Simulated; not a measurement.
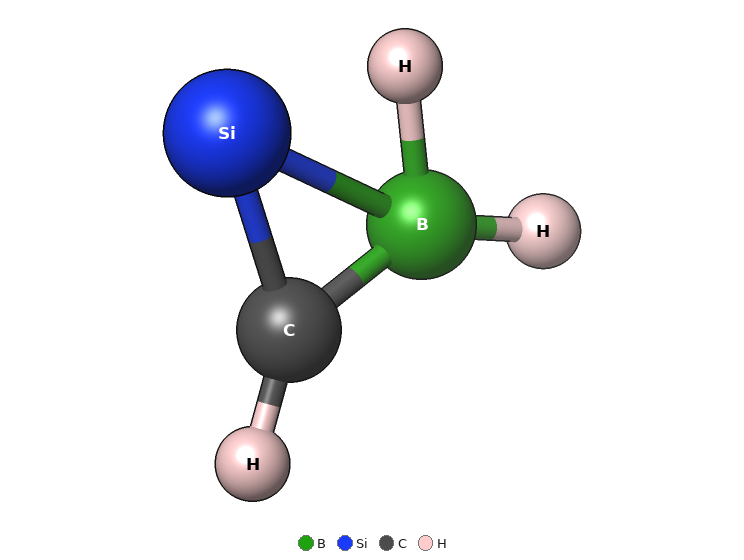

Computed geometry: PBE-D4/def2-SVP optimisation. No frequency run is at hand to confirm it as a minimum. Method: RKS PBE-D4/def2-SVP.

What is the dipole moment?

0.40 D.

Cost: the run behind this (6 atoms in its input) took 5 s of wall time on 2 threads of Arm Neoverse V1. The host was shared with other jobs. The program was a development build.
